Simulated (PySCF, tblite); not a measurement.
# 4-bromo-1-butene: geometry, NMR shifts and spin-spin couplings

What NMR shifts and spin-spin couplings should 4-bromo-1-butene (`C=CCCBr`) show?

Programs: tblite 0.8.0 and PySCF 2.14.0, with density-fitted response routines of our own. Each step states its level of theory. These are calculated values for one molecule in the gas phase, unless marked as measured. Atoms count from 0, in the outputs and in this text.

### 1 The starting structure

12 atoms, charge 0, multiplicity 1; geometry from: force field or distance geometry start.

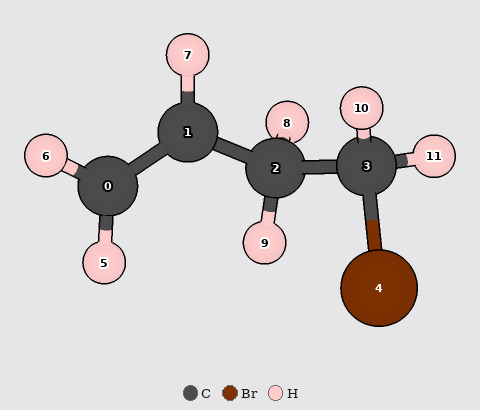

The starting geometry (carbon dark grey, bromine brown, hydrogen pink), atoms numbered.

### 2 Relaxing the molecule with GFN2-xTB, one coordinate held

What the job is given:

```
{"job": {"kind": "relax", "xc": "GFN2-xTB", "basis": "xTB"}, "charge": 0, "multiplicity": 1}
C      1.997900    -0.202200    -0.425700
C      0.951000    -0.016400     0.398000
C     -0.427700    -0.522500     0.143300
C     -1.422900     0.641200     0.016800
Br    -1.537200     1.223000    -1.820500
H      1.875000    -0.723100    -1.372700
H      2.977600     0.179100    -0.177000
H      1.127800     0.507300     1.352000
H     -0.722900    -1.189300     0.961900
H     -0.464400    -1.126300    -0.770100
H     -1.112100     1.501500     0.608900
H     -2.438500     0.339800     0.322000
```

The run is started by

```sh
OMP_NUM_THREADS=1 python probes_run.py task.json out
```

The driver reads the jobs from task.json and runs them one after another.

Standard output:

```text
step      E/eV     max force
  0    -440.21402    1.642
  1    -440.24029    0.976
  2    -440.25414    0.380
  3    -440.25889    0.242
  4    -440.26130    0.143
  5    -440.26283    0.139
  6    -440.26466    0.125
  7    -440.26568    0.121
  8    -440.26628    0.140
  9    -440.26673    0.152
 10    -440.26719    0.153
 11    -440.26751    0.150
 12    -440.26768    0.152
 13    -440.26777    0.160
 14    -440.26782    0.169
 15    -440.26786    0.178
 16    -440.26787    0.181
```

One coordinate is held by a constraint (a dihedral, as typed in the start), so the force along it need not vanish.

The steps of the relaxation:

```tsv
step	energy from step 0 (eV)	largest force (eV/Å)
0	0.0000	1.6421
1	-0.0263	0.9762
2	-0.0401	0.3800
3	-0.0449	0.2423
4	-0.0473	0.1432
5	-0.0488	0.1389
6	-0.0506	0.1250
7	-0.0517	0.1214
8	-0.0523	0.1399
9	-0.0527	0.1519
10	-0.0532	0.1527
11	-0.0535	0.1496
12	-0.0537	0.1517
13	-0.0537	0.1597
14	-0.0538	0.1695
15	-0.0538	0.1780
16	-0.0539	0.1810
```

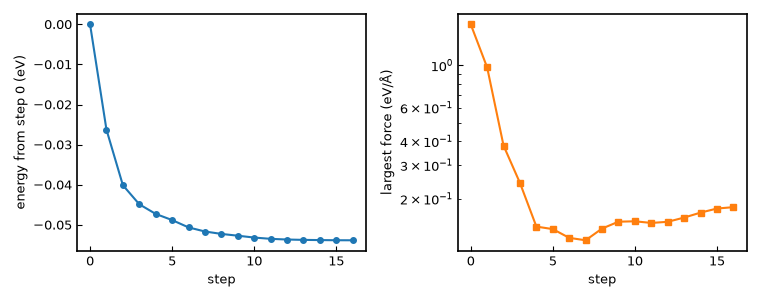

Energy and largest force along the relaxation.

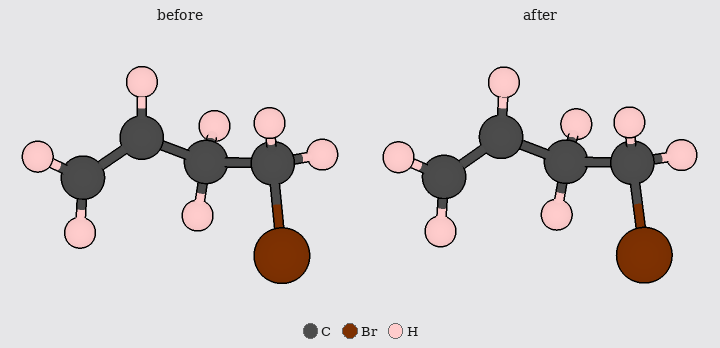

The geometry before (left) and after (right).

Distances of close pairs at the start and the end, largest changes first:

```tsv
bond	before (Å)	after (Å)	change (Å)
C0–C1	1.345	1.319	-0.026
C3–Br4	1.931	1.956	+0.026
C1–H7	1.103	1.083	-0.020
C3–H11	1.102	1.090	-0.013
C0–H5	1.088	1.078	-0.010
C2–C3	1.536	1.526	-0.010
C1–C2	1.491	1.498	+0.007
C2–H9	1.096	1.090	-0.005
```

The final coordinates are the input of the step that follows.

### 3 Nuclear shieldings: PBE0/pcSseg-1

What the job is given:

```
{"job": {"kind": "nmr", "xc": "PBE0", "basis": "pcSseg-1", "pop": false}, "charge": 0, "multiplicity": 1}
C      1.985831    -0.198167    -0.420011
C      0.969454    -0.034882     0.404743
C     -0.420090    -0.526743     0.138249
C     -1.409094     0.629747     0.019399
Br    -1.564154     1.261459    -1.825457
H      1.876160    -0.719419    -1.356806
H      2.969320     0.177903    -0.196558
H      1.096024     0.499038     1.337941
H     -0.737584    -1.150065     0.981173
H     -0.441316    -1.141791    -0.761946
H     -1.102514     1.488690     0.614017
H     -2.416888     0.327591     0.302658
```

Level: GIAO PBE0/pcSseg-1 NMR shielding, non-relativistic, gas phase.

Standard output:

```text
coarse grid: 45360 points
cycle   1  E = -2729.9473306013  dE = -8.165e-01  |g| = 7.279e-01  |ddm| = 3.030e+00
cycle   2  E = -2729.9535602652  dE = -6.230e-03  |g| = 4.221e-01  |ddm| = 5.615e-01
cycle   3  E = -2729.9773450356  dE = -2.378e-02  |g| = 1.207e-01  |ddm| = 3.696e-01
cycle   4  E = -2729.9806036327  dE = -3.259e-03  |g| = 3.993e-02  |ddm| = 1.169e-01
cycle   5  E = -2729.9809384113  dE = -3.348e-04  |g| = 1.090e-02  |ddm| = 3.604e-02
cycle   6  E = -2729.9809705143  dE = -3.210e-05  |g| = 1.299e-03  |ddm| = 1.079e-02
cycle   7  E = -2729.9809707689  dE = -2.546e-07  |g| = 6.577e-04  |ddm| = 1.477e-03
final grid: 95512 points
cycle   8  E = -2729.9809660848  dE =  6.754e-08  |g| = 9.537e-04  |ddm| = 1.914e-03
cycle   9  E = -2729.9809658580  dE =  2.268e-07  |g| = 1.377e-03  |ddm| = 1.882e-03
cycle  10  E = -2729.9809662911  dE = -4.332e-07  |g| = 5.910e-05  |ddm| = 1.078e-03
cycle  11  E = -2729.9809662919  dE = -7.240e-10  |g| = 7.397e-06  |ddm| = 5.109e-05
converged SCF energy = -2729.9809662919

GIAO shielding tensors (ppm)
atom      isotropic    diamagn.    paramagn.     s11        s22        s33       span
  0 C       61.315     253.225    -191.910    -50.931     77.584    157.293    208.225
  1 C       42.554     256.386    -213.832    -77.617     51.195    154.084    231.701
  2 C      142.680     246.258    -103.578    127.392    142.397    158.251     30.860
  3 C      141.583     245.802    -104.218    111.356    149.385    164.009     52.653
  4 Br    2288.617    3122.194    -833.577   1657.155   2186.929   3021.768   1364.613
  5 H       26.149      30.878      -4.728     22.314     25.668     30.466      8.152
  6 H       26.260      29.038      -2.778     23.316     25.449     30.016      6.700
  7 H       25.698      31.475      -5.776     23.184     25.711     28.199      5.016
  8 H       28.827      30.017      -1.190     24.226     27.239     35.016     10.789
  9 H       29.414      30.836      -1.421     25.800     29.235     33.208      7.409
 10 H       28.501      29.274      -0.773     22.467     27.414     35.622     13.155
 11 H       27.919      28.709      -0.790     20.691     27.467     35.598     14.906
```

It took 60 s on 1 thread of Intel Xeon at 2.50GHz, shared host; peak memory 0.67 GiB.

The references, computed at this level on geometries of the same kind, shield at (ppm): 1H TMS 31.72, 13C TMS 186.9, 79Br HBr 2622. Their shielding less the atom's gives the shift. The references are single molecules in the gas phase. Each atom is listed at this fixed geometry, with no averaging over motion; a spectrum would average atoms that exchange fast.

```tsv
atoms	environment	σ (ppm)	δ (ppm)
C1	alkene CH	42.6	144.4
C0	terminal =CH2 carbon	61.3	125.6
C3	sp3 CH2 bonded to Br	141.6	45.3
C2	allylic sp3 CH2	142.7	44.2
H7	hydrogen on an alkene CH	25.70	6.02
H5	hydrogen on a terminal =CH2 carbon	26.15	5.57
H6	hydrogen on a terminal =CH2 carbon	26.26	5.46
H11	hydrogen on an sp3 CH2 bonded to Br	27.92	3.80
H10	hydrogen on an sp3 CH2 bonded to Br	28.50	3.22
H8	hydrogen on an allylic sp3 CH2	28.83	2.89
H9	hydrogen on an allylic sp3 CH2	29.41	2.30
Br4	bromine bonded to C	2289	333
```

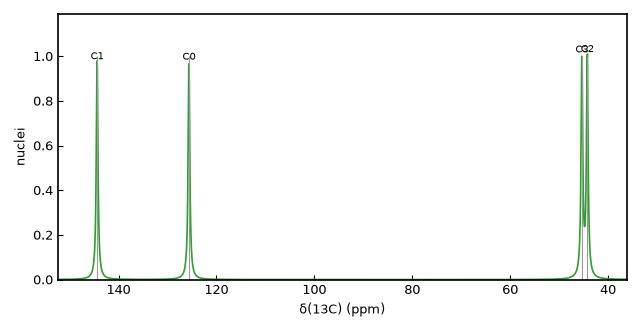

13C lines at the computed shifts, without couplings. Lines are broadened to a width of 0.40 ppm (Lorentzian).

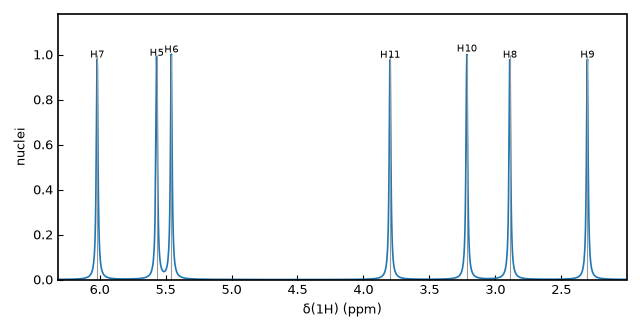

1H lines at the computed shifts, without couplings. Lines are broadened to a width of 0.01 ppm (Lorentzian).

Orbitals, density, ELF and potential are computed afterwards from the orbital file.

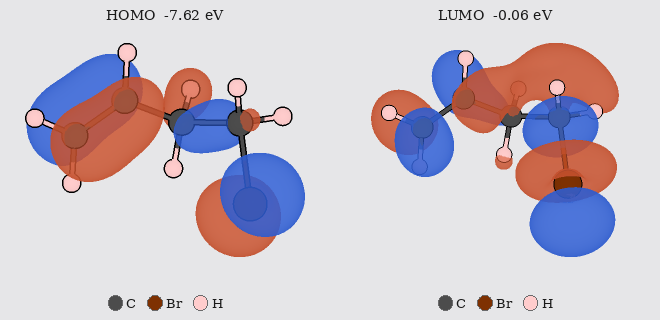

PBE0/pcSseg-1 orbitals near the gap, drawn at the value that encloses 70 % of each; the two colours are the two signs.

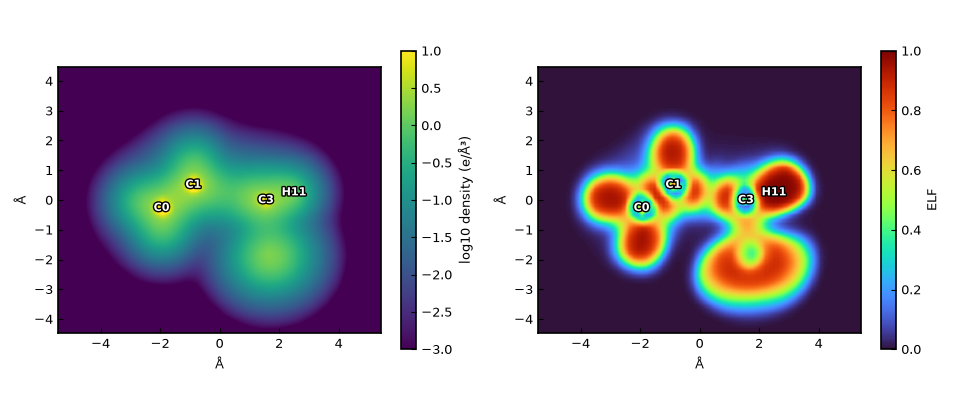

Density (left) and ELF (right) in a plane through or near 4 of the atoms.

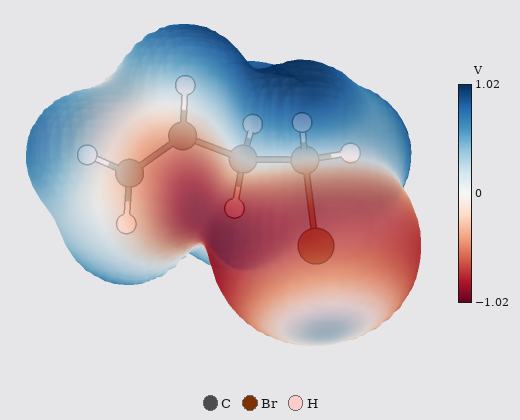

Electrostatic potential on the surface of density 0.002 e/bohr³; red is low, blue high. It runs from -0.89 V near Br4 to 1.02 V near H10.

### 4 Indirect couplings: B3LYP/pcSseg-1+pcJ-1

Settings changed since step 3:

```diff
@@ -1,2 +1,2 @@
-{"job": {"kind": "nmr", "xc": "PBE0", "basis": "pcSseg-1", "pop": false}, "charge": 0, "multiplicity": 1}
+{"job": {"kind": "j", "xc": "B3LYP", "basis": "pcJ-1"}, "charge": 0, "multiplicity": 1}
 C      1.985831    -0.198167    -0.420011
```

With the program's defaults for keys left out, this is: B3LYP/pcJ-1 Br:pcSseg-1 indirect spin-spin coupling, non-relativistic, gas phase.

Standard output:

```text
coarse grid: 45360 points
cycle   1  E = -2730.5016270348  dE = -8.658e-01  |g| = 7.857e-01  |ddm| = 2.779e+00
cycle   2  E = -2730.5023574622  dE = -7.304e-04  |g| = 5.071e-01  |ddm| = 6.476e-01
cycle   3  E = -2730.5395097099  dE = -3.715e-02  |g| = 1.406e-01  |ddm| = 4.397e-01
cycle   4  E = -2730.5440888315  dE = -4.579e-03  |g| = 3.406e-02  |ddm| = 1.308e-01
cycle   5  E = -2730.5442854629  dE = -1.966e-04  |g| = 1.542e-02  |ddm| = 3.019e-02
cycle   6  E = -2730.5443465420  dE = -6.108e-05  |g| = 1.444e-03  |ddm| = 1.293e-02
cycle   7  E = -2730.5443469247  dE = -3.827e-07  |g| = 7.682e-04  |ddm| = 1.893e-03
final grid: 95512 points
cycle   8  E = -2730.5443257708  dE =  1.385e-07  |g| = 1.149e-03  |ddm| = 2.210e-03
cycle   9  E = -2730.5443252659  dE =  5.049e-07  |g| = 1.805e-03  |ddm| = 2.394e-03
cycle  10  E = -2730.5443261054  dE = -8.394e-07  |g| = 1.571e-04  |ddm| = 1.526e-03
cycle  11  E = -2730.5443261101  dE = -4.760e-09  |g| = 2.303e-05  |ddm| = 1.257e-04
cycle  12  E = -2730.5443261103  dE = -1.255e-10  |g| = 5.573e-06  |ddm| = 2.142e-05
converged SCF energy = -2730.5443261103

Indirect spin-spin couplings (Hz)
  i      j    bonds     total        FC       PSO       DSO        SD
  0 C    1 C    1     78.294    88.129    -9.993     0.158         -
  0 C    2 C    2      1.113     1.449    -0.311    -0.025         -
  0 C    3 C    3      4.328     4.291     0.061    -0.024         -
  0 C    5 H    1    162.958   161.917     0.398     0.643         -
  0 C    6 H    1    162.814   161.753     0.478     0.583         -
  0 C    7 H    2      1.660     3.391    -1.209    -0.522         -
  0 C    8 H    3      7.015     7.102     0.298    -0.385         -
  0 C    9 H    3      6.701     6.963    -0.360     0.098         -
  0 C   11 H    4      0.692     0.678     0.363    -0.349         -
  1 C    2 C    1     42.936    44.036    -1.340     0.240         -
  1 C    3 C    2     -2.881    -2.740    -0.214     0.073         -
  1 C    5 H    2     -1.522     0.366    -1.420    -0.468         -
  1 C    6 H    2     -0.750     1.049    -1.285    -0.514         -
  1 C    7 H    1    160.217   159.092     0.240     0.885         -
  1 C    8 H    2     -7.111    -7.079     0.016    -0.048         -
  1 C    9 H    2     -3.924    -3.704    -0.181    -0.039         -
  1 C   10 H    3      7.070     6.891    -0.152     0.331         -
  1 C   11 H    3      7.930     7.900     0.335    -0.306         -
  2 C    3 C    1     36.229    36.728    -0.784     0.286         -
  2 C    5 H    3      8.300     8.379    -0.162     0.083         -
  2 C    6 H    3     12.714    12.766     0.384    -0.435         -
  2 C    7 H    2      5.129     5.217     0.066    -0.154         -
  2 C    8 H    1    130.084   128.170     0.963     0.951         -
  2 C    9 H    1    141.934   140.271     0.590     1.072         -
  2 C   10 H    2     -1.717    -1.878     0.151     0.011         -
  2 C   11 H    2     -1.436    -1.497     0.054     0.006         -
  3 C    5 H    4     -2.365    -2.408     0.117    -0.074         -
  3 C    6 H    4     -2.381    -2.413     0.244    -0.211         -
  3 C    7 H    3      3.211     3.119    -0.054     0.145         -
  3 C    8 H    2      0.570     0.359     0.122     0.090         -
  3 C    9 H    2     -6.912    -7.117     0.078     0.128         -
  3 C   10 H    1    158.925   157.754    -0.048     1.219         -
  3 C   11 H    1    156.586   155.332     0.065     1.189         -
  5 H    6 H    2      0.281    -0.073     3.798    -3.445         -
  5 H    7 H    3     17.580    18.005     2.793    -3.219         -
  5 H    8 H    4     -2.419    -2.406     1.137    -1.150         -
  5 H    9 H    4     -0.225    -0.537    -1.642     1.954         -
  6 H    7 H    3     11.230    11.596     0.269    -0.635         -
  6 H    8 H    4     -2.030    -1.986     1.556    -1.600         -
  6 H    9 H    4     -0.210    -0.204     1.494    -1.501         -
  6 H   10 H    5      0.173     0.102     0.610    -0.539         -
  6 H   11 H    5      0.277     0.344     1.273    -1.339         -
  7 H    8 H    3      5.171     5.063     0.398    -0.290         -
  7 H    9 H    3     11.389    11.280     2.735    -2.626         -
  8 H    9 H    2    -15.282   -15.790     2.284    -1.776         -
  8 H   10 H    3      1.306     1.001     1.174    -0.869         -
  8 H   11 H    3      9.118     8.703    -0.291     0.706         -
  9 H   10 H    3     10.848    10.617     2.513    -2.282         -
  9 H   11 H    3      1.013     0.642     0.984    -0.612         -
 10 H   11 H    2    -10.196   -11.235     2.535    -1.495         -
```

Wall time 1.7 min (1 thread of Intel Xeon at 2.50GHz, shared host); peak memory 0.95 GiB.

A choice of the couplings up to four bonds, sorted by the number of bonds; isotopes 13C, 1H:

```tsv
pair	bonds	J (Hz)	Fermi contact (Hz)	dihedral (°)
C0–H5	1	163.0	161.9	–
C0–H6	1	162.8	161.8	–
C1–H7	1	160.2	159.1	–
C3–H10	1	158.9	157.8	–
C3–H11	1	156.6	155.3	–
C2–H9	1	141.9	140.3	–
C2–H8	1	130.1	128.2	–
C0–C1	1	78.3	88.1	–
C1–C2	1	42.9	44.0	–
H8–H9	2	-15.3	-15.8	–
H10–H11	2	-10.2	-11.2	–
C1–H8	2	-7.1	-7.1	–
C3–H9	2	-6.9	-7.1	–
C2–H7	2	5.1	5.2	–
C1–H9	2	-3.9	-3.7	–
C1–C3	2	-2.9	-2.7	–
C2–H10	2	-1.7	-1.9	–
C0–H7	2	1.7	3.4	–
H5–H7	3	17.6	18.0	-179
C2–H6	3	12.7	12.8	179
H7–H9	3	11.4	11.3	-174
H6–H7	3	11.2	11.6	1
H9–H10	3	10.8	10.6	-152
H8–H11	3	9.1	8.7	-34
C2–H5	3	8.3	8.4	-1
C1–H11	3	7.9	7.9	-153
C1–H10	3	7.1	6.9	-29
H5–H8	4	-2.4	-2.4	–
C3–H6	4	-2.4	-2.4	–
C3–H5	4	-2.4	-2.4	–
H6–H8	4	-2.0	-2.0	–
```

The spin-dipole term was not solved, so all couplings lack that part.

The response was solved for the nuclei of C, H alone, so couplings that need other nuclei can be missing.

Quadrupole couplings from the field gradients of the same density:

```tsv
atom	isotope	eQq/h (MHz)	η
Br4	79Br	578.9	0.02
```

### 5 Summary of results

```
                                            quantity                                         value
              13C shifts against TMS (PBE0/pcSseg-1)                  144.4, 125.6, 45.3, 44.2 ppm
               1H shifts against TMS (PBE0/pcSseg-1)  6.02, 5.57, 5.46, 3.80, 3.22, 2.89, 2.30 ppm
             79Br shifts against HBr (PBE0/pcSseg-1)                                       333 ppm
               surface potential, least and greatest                            -0.89 V and 1.02 V
largest coupling of the table (B3LYP/pcSseg-1+pcJ-1)                       1J(C,H) C0–H5, 163.0 Hz
```

**Reading.** Relaxing lowered the energy by 0.054 eV in 16 steps; the close pair that moved most is C0–C1, from 1.345 to 1.319 Å. C3 stands next to heavy halogen, whose spin-orbit shielding this run leaves out, so the computed shift lies too far downfield, most of all for carbon beside Br or I. Shifts at one fixed geometry are not the observed spectrum, which averages over the motion. The geometry holds a dihedral fixed, so it need not be a minimum. At PBE0/pcSseg-1: The largest span, 1365 ppm, is at Br4, where the paramagnetic term is -834 ppm. Of the pairs tabulated at B3LYP/pcSseg-1+pcJ-1, C0–H5 couples most strongly (163.0 Hz; Fermi contact 161.9 Hz). Spin-orbit coupling is left out, which matters for shieldings and couplings at and beside the heavy atoms.
